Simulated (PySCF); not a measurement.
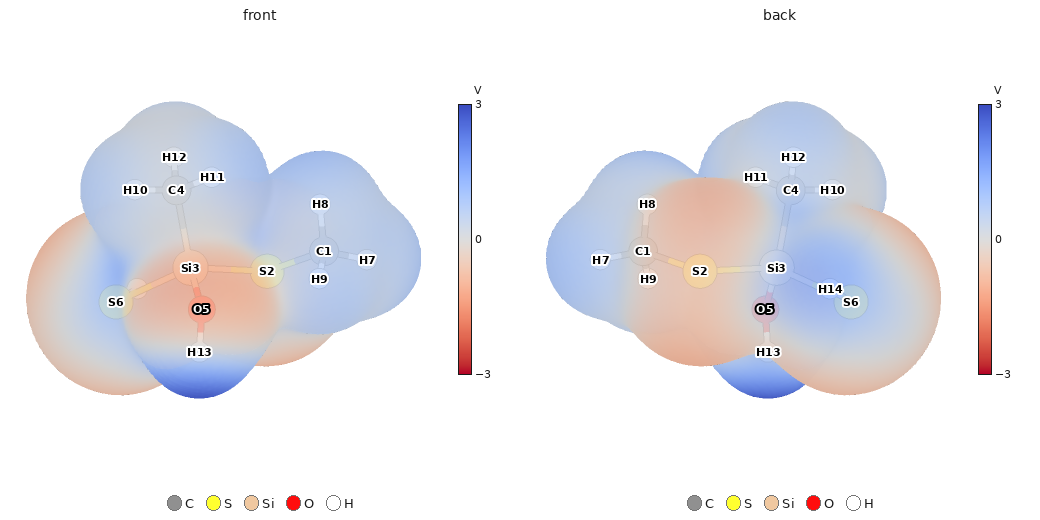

The picture shows: C$_{2}$H$_{8}$OS$_{2}$Si. The molecular electrostatic potential painted on the density surface at 0.002 e/bohr³, seen from the front and from behind; the colour scale runs from red (negative) to blue (positive).

Geometry: GFN2-xTB.

Theory: CAM-B3LYP/def2-SVPD, SCF density, gas phase in PySCF 2.14.0.

```xyz
14

C     2.1445    0.4958    0.4580
S     1.0083    1.2444   -0.7456
Si   -0.6111   -0.1767   -0.5783
C    -1.3892   -0.2059    1.1481
O    -0.0503   -1.6806   -0.8169
S    -2.0286    0.3158   -2.1274
H     3.0990    0.9983    0.3433
H     1.7610    0.6487    1.4616
H     2.2502   -0.5631    0.2480
H    -2.2702   -0.8397    1.1498
H    -0.6938   -0.6030    1.8809
H    -1.6905    0.7869    1.4695
H     0.1733   -2.0140   -1.6844
H    -1.7035    1.5926   -2.2287
```

**Which sites attract a positive test charge, and which a negative one?**

A positive charge is drawn to the negative regions and a negative charge to the positive ones. The most negative region (about −1.0 V) lies over O5, the most positive (about +2.6 V) over H13. O5 is a likely acceptor of a hydrogen bond.

**How polar is the molecule by this calculation?**

Its dipole moment is 1.50 D.

The TDDFT CAM-B3LYP/def2-SVPD run behind this (14 atoms in its input) took 79 s on one thread of Arm Neoverse N1, with a peak memory of 0.93 GiB. The host was shared, so the time is rough.
